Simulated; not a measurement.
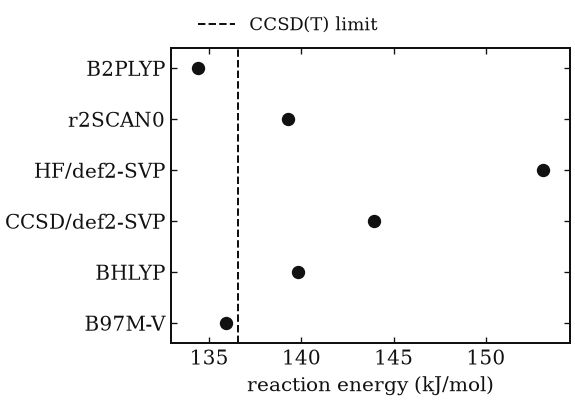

Electronic reaction energy of B₂NH₄OCl (BOB(N)Cl) + C₂H₇Al (C[CH2][AlH2]) → CH₅BClN (CB(N)Cl) + CH₆AlBO (BO[CH2][AlH2]) (SMILES in brackets) at several levels (functionals in def2-TZVPP unless a basis is named), isolated molecules at PBE0-D4 triple-zeta geometries, minima by their frequencies, no zero-point or thermal terms. The line is frozen-core CCSD(T) at the basis limit (MP2 extrapolated from triple and quadruple zeta, plus CCSD(T) less MP2 in a smaller set). B2PLYP holds a correlation term that converges slowly with the basis, so part of the distance to the limit is basis error. No dispersion term is added to B2PLYP, r2SCAN0 and BHLYP. The distance of HF/def2-SVP and CCSD/def2-SVP to the limit includes basis error.

### Which level comes closest to the line (CCSD(T) limit), and which misses most?

Closest B97M-V (135.9 kJ/mol), against 136.6 kJ/mol; farthest HF/def2-SVP (153.1 kJ/mol).

### Give the values.

```
        level  kJ/mol  less CCSD(T) limit
       B2PLYP   134.4                −2.2
      r2SCAN0   139.2                 2.7
  HF/def2-SVP   153.1                16.5
CCSD/def2-SVP   143.9                 7.3
        BHLYP   139.8                 3.2
       B97M-V   135.9                −0.7
CCSD(T) limit   136.6                 0.0
```

Known limits of this run: one conformer of each flexible molecule.
